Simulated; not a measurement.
# Run report: TaH$_{2}$Cl$_{2}$OF$_{3}$, molecular dynamics (part 1 of 4)

System: TaH$_{2}$Cl$_{2}$OF$_{3}$.
Method: RKS B3LYP-D4/def2-SVP.

It belongs to a series of runs on one base structure; here: dynamics from the highest image of the converged band. Figures and captions count atoms from 1; the log counts them from 0 in places.

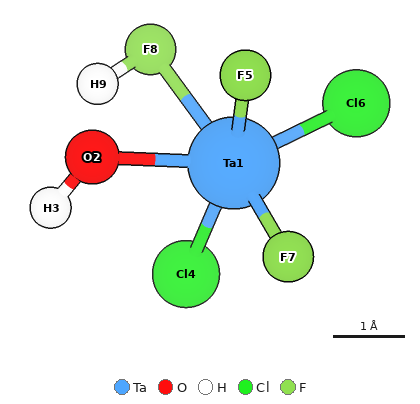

**Figure 1.** The structure as given in the input (ball-and-stick view, seen at a tilt; atoms are numbered from 1 in the order of the input). Sticks mark near contacts. Bond lengths as drawn: Cl–Ta 2.30 to 2.36 Å, F–H 1.08 Å, F–Ta 1.86 to 2.21 Å, H–O 0.97 Å and O–Ta 2.06 Å.

Input
```yaml
crystal:
  periodic: [false, false, false]
  atoms:
    - { symbol: Ta, position_ang: [0.003564, 0.161858, 0.133454] }
    - { symbol: O, position_ang: [2.035116, -0.115207, 0.33468] }
    - { symbol: H, position_ang: [2.379461, -0.647594, 1.067346] }
    - { symbol: Cl, position_ang: [-0.08652, -0.479193, 2.402729] }
    - { symbol: F, position_ang: [0.453071, 0.58697, -1.643438] }
    - { symbol: Cl, position_ang: [-1.781622, 1.606199, 0.259078] }
    - { symbol: F, position_ang: [-0.734824, -1.454889, -0.410779] }
    - { symbol: F, position_ang: [1.205929, 1.957049, 0.609208] }
    - { symbol: H, position_ang: [1.965626, 1.197004, 0.558225] }
basis:
  gaussian: { orbitals: def2-SVP }
hamiltonian:
  xc: b3lyp
  dispersion: d4
md:
  timestep: 0.5
  n_steps: 200
  ensemble: nve
  temperature: 100.0
  initial_velocities: maxwell_boltzmann
  seed: 8879
```

Launched with:
```bash
dft run input.yaml --threads 4 --pin off --max-ram 5120MiB --backend cpu --events-out ev --progress --plain --runs-dir out
```

What the program printed
```
Engine: dft, aarch64-unknown-linux-gnu
Functional definition: B3LYP
  parameter a0 = 0.2
  parameter ax = 0.72
  parameter ac = 0.81
  exchange = (1 - a0 - ax)*slater_x + ax*b88_x + a0*exact_x
  correlation = (1 - ac)*vwn_rpa_c + ac*lyp_c
1358 factors; integrals over basis functions are off by at most 3.6e-4 eV
mean field evaluation 1: about -36811.0929 eV, gradient 7.6e1 eV
mean field evaluation 2: about -36707.6474 eV, gradient 2.5e2 eV
mean field evaluation 4: about -36820.8094 eV, gradient 1.8e1 eV
mean field evaluation 8: about -36821.3248 eV, gradient 3.6e-1 eV
mean field evaluation 16: about -36821.3834 eV, gradient 3.4e-4 eV
mean field -36821.38340421 eV, -1353.1608816746 hartree, gradient 7.8e-6 eV, S^2 0.000000; 0 other end points of the search recorded, 0 dependent functions left out
the calculation of the forces begins
reference -36821.38372381 eV, -1353.1608934196 hartree; 42, 42 occupied and 92, 92 virtual orbitals, 1358 factors
md step     0: t =     0.00 fs  T =   100.0 K  F+E_penalty+E_count = -36821.77075776 eV  E_kin = 0.090482 eV  conserved = -36821.68027576 eV  (33 SCF iters)
these checks for a lower state are left out or cut short: starts, cluster_reference, orbital_swaps, neighbouring_geometries, increment
1358 factors; integrals over basis functions are off by at most 3.6e-4 eV
mean field -36821.38285831 eV, -1353.1608616131 hartree, gradient 1.8e-5 eV, S^2 0.000000; 0 other end points of the search recorded, 0 dependent functions left out
the calculation of the forces begins
reference -36821.38317787 eV, -1353.1608733568 hartree; 42, 42 occupied and 92, 92 virtual orbitals, 1358 factors
md step     1: t =     0.50 fs  T =    99.6 K  F+E_penalty+E_count = -36821.77042324 eV  E_kin = 0.090148 eV  conserved = -36821.68027513 eV  (33 SCF iters, 3 dispersion substeps)
[... from here on the SCF iterations and repeated set-up lines of each step are left out, up to the last step ...]
md step     2: t =     1.00 fs  T =    98.5 K  F+E_penalty+E_count = -36821.76941857 eV  E_kin = 0.089153 eV  conserved = -36821.68026557 eV  (33 SCF iters, 3 dispersion substeps)
md step     3: t =     1.50 fs  T =    96.9 K  F+E_penalty+E_count = -36821.76791171 eV  E_kin = 0.087658 eV  conserved = -36821.68025330 eV  (34 SCF iters, 3 dispersion substeps)
md step     4: t =     2.00 fs  T =    94.9 K  F+E_penalty+E_count = -36821.76611236 eV  E_kin = 0.085867 eV  conserved = -36821.68024572 eV  (34 SCF iters, 3 dispersion substeps)
md step     5: t =     2.50 fs  T =    92.7 K  F+E_penalty+E_count = -36821.76415843 eV  E_kin = 0.083912 eV  conserved = -36821.68024672 eV  (34 SCF iters, 3 dispersion substeps)
md step     6: t =     3.00 fs  T =    90.4 K  F+E_penalty+E_count = -36821.76205533 eV  E_kin = 0.081801 eV  conserved = -36821.68025443 eV  (34 SCF iters, 3 dispersion substeps)
md step     7: t =     3.50 fs  T =    87.8 K  F+E_penalty+E_count = -36821.75970413 eV  E_kin = 0.079442 eV  conserved = -36821.68026179 eV  (33 SCF iters, 3 dispersion substeps)
md step     8: t =     4.00 fs  T =    84.8 K  F+E_penalty+E_count = -36821.75700324 eV  E_kin = 0.076741 eV  conserved = -36821.68026248 eV  (33 SCF iters, 3 dispersion substeps)
md step     9: t =     4.50 fs  T =    81.5 K  F+E_penalty+E_count = -36821.75395417 eV  E_kin = 0.073701 eV  conserved = -36821.68025292 eV  (33 SCF iters, 3 dispersion substeps)
md step    10: t =     5.00 fs  T =    77.9 K  F+E_penalty+E_count = -36821.75071316 eV  E_kin = 0.070478 eV  conserved = -36821.68023549 eV  (33 SCF iters, 3 dispersion substeps)
md step    11: t =     5.50 fs  T =    74.4 K  F+E_penalty+E_count = -36821.74755456 eV  E_kin = 0.067338 eV  conserved = -36821.68021698 eV  (34 SCF iters, 3 dispersion substeps)
md step    12: t =     6.00 fs  T =    71.4 K  F+E_penalty+E_count = -36821.74476748 eV  E_kin = 0.064562 eV  conserved = -36821.68020504 eV  (33 SCF iters, 3 dispersion substeps)
md step    13: t =     6.50 fs  T =    68.9 K  F+E_penalty+E_count = -36821.74253810 eV  E_kin = 0.062334 eV  conserved = -36821.68020459 eV  (33 SCF iters, 3 dispersion substeps)
md step    14: t =     7.00 fs  T =    67.0 K  F+E_penalty+E_count = -36821.74087347 eV  E_kin = 0.060658 eV  conserved = -36821.68021563 eV  (34 SCF iters, 3 dispersion substeps)
md step    15: t =     7.50 fs  T =    65.6 K  F+E_penalty+E_count = -36821.73960175 eV  E_kin = 0.059369 eV  conserved = -36821.68023308 eV  (35 SCF iters, 3 dispersion substeps)
md step    16: t =     8.00 fs  T =    64.3 K  F+E_penalty+E_count = -36821.73845172 eV  E_kin = 0.058203 eV  conserved = -36821.68024867 eV  (35 SCF iters, 3 dispersion substeps)
md step    17: t =     8.50 fs  T =    62.9 K  F+E_penalty+E_count = -36821.73718198 eV  E_kin = 0.056928 eV  conserved = -36821.68025429 eV  (34 SCF iters, 3 dispersion substeps)
md step    18: t =     9.00 fs  T =    61.3 K  F+E_penalty+E_count = -36821.73570723 eV  E_kin = 0.055462 eV  conserved = -36821.68024561 eV  (34 SCF iters, 3 dispersion substeps)
md step    19: t =     9.50 fs  T =    59.6 K  F+E_penalty+E_count = -36821.73416428 eV  E_kin = 0.053940 eV  conserved = -36821.68022465 eV  (34 SCF iters, 3 dispersion substeps)
md step    20: t =    10.00 fs  T =    58.2 K  F+E_penalty+E_count = -36821.73288007 eV  E_kin = 0.052681 eV  conserved = -36821.68019956 eV  (35 SCF iters, 3 dispersion substeps)
md step    21: t =    10.50 fs  T =    57.5 K  F+E_penalty+E_count = -36821.73224584 eV  E_kin = 0.052065 eV  conserved = -36821.68018078 eV  (34 SCF iters, 3 dispersion substeps)
md step    22: t =    11.00 fs  T =    57.9 K  F+E_penalty+E_count = -36821.73255319 eV  E_kin = 0.052377 eV  conserved = -36821.68017644 eV  (34 SCF iters, 3 dispersion substeps)
md step    23: t =    11.50 fs  T =    59.3 K  F+E_penalty+E_count = -36821.73387020 eV  E_kin = 0.053682 eV  conserved = -36821.68018787 eV  (34 SCF iters, 3 dispersion substeps)
md step    24: t =    12.00 fs  T =    61.7 K  F+E_penalty+E_count = -36821.73602058 eV  E_kin = 0.055811 eV  conserved = -36821.68020937 eV  (34 SCF iters, 3 dispersion substeps)
md step    25: t =    12.50 fs  T =    64.6 K  F+E_penalty+E_count = -36821.73867058 eV  E_kin = 0.058439 eV  conserved = -36821.68023171 eV  (35 SCF iters, 3 dispersion substeps)
md step    26: t =    13.00 fs  T =    67.7 K  F+E_penalty+E_count = -36821.74147156 eV  E_kin = 0.061224 eV  conserved = -36821.68024718 eV  (35 SCF iters, 3 dispersion substeps)
md step    27: t =    13.50 fs  T =    70.7 K  F+E_penalty+E_count = -36821.74418302 eV  E_kin = 0.063931 eV  conserved = -36821.68025198 eV  (35 SCF iters, 3 dispersion substeps)
md step    28: t =    14.00 fs  T =    73.5 K  F+E_penalty+E_count = -36821.74672724 eV  E_kin = 0.066479 eV  conserved = -36821.68024813 eV  (34 SCF iters, 3 dispersion substeps)
md step    29: t =    14.50 fs  T =    76.2 K  F+E_penalty+E_count = -36821.74916221 eV  E_kin = 0.068922 eV  conserved = -36821.68024058 eV  (35 SCF iters, 3 dispersion substeps)
md step    30: t =    15.00 fs  T =    78.9 K  F+E_penalty+E_count = -36821.75160484 eV  E_kin = 0.071370 eV  conserved = -36821.68023475 eV  (35 SCF iters, 3 dispersion substeps)
md step    31: t =    15.50 fs  T =    81.7 K  F+E_penalty+E_count = -36821.75414561 eV  E_kin = 0.073911 eV  conserved = -36821.68023419 eV  (35 SCF iters, 3 dispersion substeps)
md step    32: t =    16.00 fs  T =    84.6 K  F+E_penalty+E_count = -36821.75679234 eV  E_kin = 0.076553 eV  conserved = -36821.68023941 eV  (34 SCF iters, 3 dispersion substeps)
md step    33: t =    16.50 fs  T =    87.5 K  F+E_penalty+E_count = -36821.75946270 eV  E_kin = 0.079215 eV  conserved = -36821.68024785 eV  (35 SCF iters, 3 dispersion substeps)
md step    34: t =    17.00 fs  T =    90.4 K  F+E_penalty+E_count = -36821.76202450 eV  E_kin = 0.081769 eV  conserved = -36821.68025522 eV  (35 SCF iters, 3 dispersion substeps)
md step    35: t =    17.50 fs  T =    93.0 K  F+E_penalty+E_count = -36821.76436179 eV  E_kin = 0.084104 eV  conserved = -36821.68025757 eV  (34 SCF iters, 3 dispersion substeps)
md step    36: t =    18.00 fs  T =    95.2 K  F+E_penalty+E_count = -36821.76643280 eV  E_kin = 0.086178 eV  conserved = -36821.68025473 eV  (33 SCF iters, 3 dispersion substeps)
md step    37: t =    18.50 fs  T =    97.3 K  F+E_penalty+E_count = -36821.76827968 eV  E_kin = 0.088030 eV  conserved = -36821.68024926 eV  (33 SCF iters, 3 dispersion substeps)
md step    38: t =    19.00 fs  T =    99.2 K  F+E_penalty+E_count = -36821.76998342 eV  E_kin = 0.089737 eV  conserved = -36821.68024662 eV  (34 SCF iters, 3 dispersion substeps)
md step    39: t =    19.50 fs  T =   100.9 K  F+E_penalty+E_count = -36821.77158140 eV  E_kin = 0.091330 eV  conserved = -36821.68025096 eV  (32 SCF iters, 3 dispersion substeps)
md step    40: t =    20.00 fs  T =   102.5 K  F+E_penalty+E_count = -36821.77300379 eV  E_kin = 0.092742 eV  conserved = -36821.68026211 eV  (35 SCF iters, 3 dispersion substeps)
md step    41: t =    20.50 fs  T =   103.7 K  F+E_penalty+E_count = -36821.77407737 eV  E_kin = 0.093803 eV  conserved = -36821.68027483 eV  (35 SCF iters, 3 dispersion substeps)
md step    42: t =    21.00 fs  T =   104.2 K  F+E_penalty+E_count = -36821.77460620 eV  E_kin = 0.094325 eV  conserved = -36821.68028156 eV  (34 SCF iters, 3 dispersion substeps)
md step    43: t =    21.50 fs  T =   104.1 K  F+E_penalty+E_count = -36821.77448737 eV  E_kin = 0.094211 eV  conserved = -36821.68027662 eV  (35 SCF iters, 3 dispersion substeps)
md step    44: t =    22.00 fs  T =   103.4 K  F+E_penalty+E_count = -36821.77379655 eV  E_kin = 0.093536 eV  conserved = -36821.68026009 eV  (35 SCF iters, 3 dispersion substeps)
md step    45: t =    22.50 fs  T =   102.3 K  F+E_penalty+E_count = -36821.77279174 eV  E_kin = 0.092555 eV  conserved = -36821.68023699 eV  (35 SCF iters, 3 dispersion substeps)
md step    46: t =    23.00 fs  T =   101.3 K  F+E_penalty+E_count = -36821.77183318 eV  E_kin = 0.091617 eV  conserved = -36821.68021582 eV  (34 SCF iters, 3 dispersion substeps)
md step    47: t =    23.50 fs  T =   100.6 K  F+E_penalty+E_count = -36821.77125185 eV  E_kin = 0.091047 eV  conserved = -36821.68020456 eV  (34 SCF iters, 3 dispersion substeps)
md step    48: t =    24.00 fs  T =   100.6 K  F+E_penalty+E_count = -36821.77122324 eV  E_kin = 0.091016 eV  conserved = -36821.68020772 eV  (34 SCF iters, 3 dispersion substeps)
md step    49: t =    24.50 fs  T =   101.1 K  F+E_penalty+E_count = -36821.77169619 eV  E_kin = 0.091471 eV  conserved = -36821.68022479 eV  (35 SCF iters, 3 dispersion substeps)
md step    50: t =    25.00 fs  T =   101.8 K  F+E_penalty+E_count = -36821.77240471 eV  E_kin = 0.092155 eV  conserved = -36821.68024969 eV  (33 SCF iters, 3 dispersion substeps)
md step    51: t =    25.50 fs  T =   102.4 K  F+E_penalty+E_count = -36821.77296423 eV  E_kin = 0.092691 eV  conserved = -36821.68027298 eV  (33 SCF iters, 3 dispersion substeps)
md step    52: t =    26.00 fs  T =   102.5 K  F+E_penalty+E_count = -36821.77302058 eV  E_kin = 0.092735 eV  conserved = -36821.68028512 eV  (33 SCF iters, 3 dispersion substeps)
md step    53: t =    26.50 fs  T =   101.8 K  F+E_penalty+E_count = -36821.77239808 eV  E_kin = 0.092118 eV  conserved = -36821.68028051 eV  (33 SCF iters, 3 dispersion substeps)
md step    54: t =    27.00 fs  T =   100.5 K  F+E_penalty+E_count = -36821.77118450 eV  E_kin = 0.090925 eV  conserved = -36821.68025987 eV  (33 SCF iters, 3 dispersion substeps)
md step    55: t =    27.50 fs  T =    98.9 K  F+E_penalty+E_count = -36821.76971151 eV  E_kin = 0.089480 eV  conserved = -36821.68023182 eV  (34 SCF iters, 3 dispersion substeps)
md step    56: t =    28.00 fs  T =    97.5 K  F+E_penalty+E_count = -36821.76842545 eV  E_kin = 0.088218 eV  conserved = -36821.68020792 eV  (34 SCF iters, 3 dispersion substeps)
md step    57: t =    28.50 fs  T =    96.7 K  F+E_penalty+E_count = -36821.76770522 eV  E_kin = 0.087507 eV  conserved = -36821.68019792 eV  (34 SCF iters, 3 dispersion substeps)
md step    58: t =    29.00 fs  T =    96.7 K  F+E_penalty+E_count = -36821.76770770 eV  E_kin = 0.087502 eV  conserved = -36821.68020600 eV  (32 SCF iters, 3 dispersion substeps)
md step    59: t =    29.50 fs  T =    97.3 K  F+E_penalty+E_count = -36821.76830877 eV  E_kin = 0.088081 eV  conserved = -36821.68022781 eV  (33 SCF iters, 3 dispersion substeps)
md step    60: t =    30.00 fs  T =    98.3 K  F+E_penalty+E_count = -36821.76916733 eV  E_kin = 0.088913 eV  conserved = -36821.68025407 eV  (34 SCF iters, 3 dispersion substeps)
md step    61: t =    30.50 fs  T =    99.0 K  F+E_penalty+E_count = -36821.76987217 eV  E_kin = 0.089598 eV  conserved = -36821.68027449 eV  (33 SCF iters, 3 dispersion substeps)
md step    62: t =    31.00 fs  T =    99.3 K  F+E_penalty+E_count = -36821.77010411 eV  E_kin = 0.089822 eV  conserved = -36821.68028204 eV  (35 SCF iters, 3 dispersion substeps)
md step    63: t =    31.50 fs  T =    98.9 K  F+E_penalty+E_count = -36821.76974548 eV  E_kin = 0.089470 eV  conserved = -36821.68027536 eV  (35 SCF iters, 3 dispersion substeps)
md step    64: t =    32.00 fs  T =    98.0 K  F+E_penalty+E_count = -36821.76890072 eV  E_kin = 0.088642 eV  conserved = -36821.68025884 eV  (34 SCF iters, 3 dispersion substeps)
md step    65: t =    32.50 fs  T =    96.8 K  F+E_penalty+E_count = -36821.76783157 eV  E_kin = 0.087592 eV  conserved = -36821.68023926 eV  (33 SCF iters, 3 dispersion substeps)
md step    66: t =    33.00 fs  T =    95.7 K  F+E_penalty+E_count = -36821.76684706 eV  E_kin = 0.086623 eV  conserved = -36821.68022378 eV  (33 SCF iters, 3 dispersion substeps)
md step    67: t =    33.50 fs  T =    95.0 K  F+E_penalty+E_count = -36821.76619319 eV  E_kin = 0.085977 eV  conserved = -36821.68021664 eV  (33 SCF iters, 3 dispersion substeps)
md step    68: t =    34.00 fs  T =    94.8 K  F+E_penalty+E_count = -36821.76598465 eV  E_kin = 0.085766 eV  conserved = -36821.68021853 eV  (34 SCF iters, 3 dispersion substeps)
md step    69: t =    34.50 fs  T =    95.0 K  F+E_penalty+E_count = -36821.76619347 eV  E_kin = 0.085966 eV  conserved = -36821.68022706 eV  (33 SCF iters, 3 dispersion substeps)
md step    70: t =    35.00 fs  T =    95.5 K  F+E_penalty+E_count = -36821.76668565 eV  E_kin = 0.086447 eV  conserved = -36821.68023859 eV  (34 SCF iters, 3 dispersion substeps)
md step    71: t =    35.50 fs  T =    96.2 K  F+E_penalty+E_count = -36821.76727882 eV  E_kin = 0.087029 eV  conserved = -36821.68024987 eV  (34 SCF iters, 3 dispersion substeps)
md step    72: t =    36.00 fs  T =    96.7 K  F+E_penalty+E_count = -36821.76779467 eV  E_kin = 0.087536 eV  conserved = -36821.68025867 eV  (33 SCF iters, 3 dispersion substeps)
md step    73: t =    36.50 fs  T =    97.1 K  F+E_penalty+E_count = -36821.76809614 eV  E_kin = 0.087833 eV  conserved = -36821.68026313 eV  (33 SCF iters, 3 dispersion substeps)
md step    74: t =    37.00 fs  T =    97.1 K  F+E_penalty+E_count = -36821.76811777 eV  E_kin = 0.087857 eV  conserved = -36821.68026115 eV  (33 SCF iters, 3 dispersion substeps)
md step    75: t =    37.50 fs  T =    96.9 K  F+E_penalty+E_count = -36821.76789665 eV  E_kin = 0.087645 eV  conserved = -36821.68025134 eV  (33 SCF iters, 3 dispersion substeps)
md step    76: t =    38.00 fs  T =    96.5 K  F+E_penalty+E_count = -36821.76758925 eV  E_kin = 0.087354 eV  conserved = -36821.68023566 eV  (33 SCF iters, 3 dispersion substeps)
md step    77: t =    38.50 fs  T =    96.4 K  F+E_penalty+E_count = -36821.76743864 eV  E_kin = 0.087218 eV  conserved = -36821.68022015 eV  (33 SCF iters, 3 dispersion substeps)
md step    78: t =    39.00 fs  T =    96.7 K  F+E_penalty+E_count = -36821.76767812 eV  E_kin = 0.087465 eV  conserved = -36821.68021333 eV  (32 SCF iters, 3 dispersion substeps)
md step    79: t =    39.50 fs  T =    97.5 K  F+E_penalty+E_count = -36821.76840704 eV  E_kin = 0.088187 eV  conserved = -36821.68022004 eV  (33 SCF iters, 3 dispersion substeps)
md step    80: t =    40.00 fs  T =    98.7 K  F+E_penalty+E_count = -36821.76952119 eV  E_kin = 0.089283 eV  conserved = -36821.68023788 eV  (33 SCF iters, 3 dispersion substeps)
md step    81: t =    40.50 fs  T =   100.0 K  F+E_penalty+E_count = -36821.77075222 eV  E_kin = 0.090495 eV  conserved = -36821.68025766 eV  (33 SCF iters, 3 dispersion substeps)
md step    82: t =    41.00 fs  T =   101.2 K  F+E_penalty+E_count = -36821.77180083 eV  E_kin = 0.091531 eV  conserved = -36821.68027011 eV  (33 SCF iters, 3 dispersion substeps)
md step    83: t =    41.50 fs  T =   101.9 K  F+E_penalty+E_count = -36821.77247918 eV  E_kin = 0.092209 eV  conserved = -36821.68027032 eV  (33 SCF iters, 3 dispersion substeps)
md step    84: t =    42.00 fs  T =   102.3 K  F+E_penalty+E_count = -36821.77278711 eV  E_kin = 0.092528 eV  conserved = -36821.68025955 eV  (33 SCF iters, 3 dispersion substeps)
md step    85: t =    42.50 fs  T =   102.4 K  F+E_penalty+E_count = -36821.77289461 eV  E_kin = 0.092651 eV  conserved = -36821.68024321 eV  (33 SCF iters, 3 dispersion substeps)
md step    86: t =    43.00 fs  T =   102.6 K  F+E_penalty+E_count = -36821.77305892 eV  E_kin = 0.092831 eV  conserved = -36821.68022793 eV  (33 SCF iters, 3 dispersion substeps)
md step    87: t =    43.50 fs  T =   103.1 K  F+E_penalty+E_count = -36821.77352140 eV  E_kin = 0.093302 eV  conserved = -36821.68021903 eV  (33 SCF iters, 3 dispersion substeps)
md step    88: t =    44.00 fs  T =   104.1 K  F+E_penalty+E_count = -36821.77442001 eV  E_kin = 0.094200 eV  conserved = -36821.68022038 eV  (35 SCF iters, 3 dispersion substeps)
md step    89: t =    44.50 fs  T =   105.5 K  F+E_penalty+E_count = -36821.77572988 eV  E_kin = 0.095497 eV  conserved = -36821.68023307 eV  (35 SCF iters, 3 dispersion substeps)
md step    90: t =    45.00 fs  T =   107.2 K  F+E_penalty+E_count = -36821.77724658 eV  E_kin = 0.096992 eV  conserved = -36821.68025487 eV  (35 SCF iters, 3 dispersion substeps)
md step    91: t =    45.50 fs  T =   108.7 K  F+E_penalty+E_count = -36821.77862798 eV  E_kin = 0.098350 eV  conserved = -36821.68027847 eV  (34 SCF iters, 3 dispersion substeps)
md step    92: t =    46.00 fs  T =   109.7 K  F+E_penalty+E_count = -36821.77951145 eV  E_kin = 0.099218 eV  conserved = -36821.68029307 eV  (34 SCF iters, 3 dispersion substeps)
md step    93: t =    46.50 fs  T =   109.8 K  F+E_penalty+E_count = -36821.77967977 eV  E_kin = 0.099390 eV  conserved = -36821.68028964 eV  (35 SCF iters, 3 dispersion substeps)
md step    94: t =    47.00 fs  T =   109.3 K  F+E_penalty+E_count = -36821.77919513 eV  E_kin = 0.098927 eV  conserved = -36821.68026767 eV  (35 SCF iters, 3 dispersion substeps)
md step    95: t =    47.50 fs  T =   108.5 K  F+E_penalty+E_count = -36821.77840012 eV  E_kin = 0.098162 eV  conserved = -36821.68023832 eV  (35 SCF iters, 3 dispersion substeps)
md step    96: t =    48.00 fs  T =   107.8 K  F+E_penalty+E_count = -36821.77774743 eV  E_kin = 0.097529 eV  conserved = -36821.68021862 eV  (34 SCF iters, 3 dispersion substeps)
md step    97: t =    48.50 fs  T =   107.6 K  F+E_penalty+E_count = -36821.77754317 eV  E_kin = 0.097323 eV  conserved = -36821.68022007 eV  (32 SCF iters, 3 dispersion substeps)
md step    98: t =    49.00 fs  T =   107.8 K  F+E_penalty+E_count = -36821.77776813 eV  E_kin = 0.097526 eV  conserved = -36821.68024175 eV  (33 SCF iters, 3 dispersion substeps)
md step    99: t =    49.50 fs  T =   108.1 K  F+E_penalty+E_count = -36821.77809166 eV  E_kin = 0.097821 eV  conserved = -36821.68027107 eV  (34 SCF iters, 3 dispersion substeps)
```

The B3LYP-D4/def2-SVP dynamics run behind this (9 atoms in its input) took 11 min on 4 threads of Arm Neoverse V1, with a peak memory of 0.39 GiB. The host was shared with other jobs. The program was a development build.
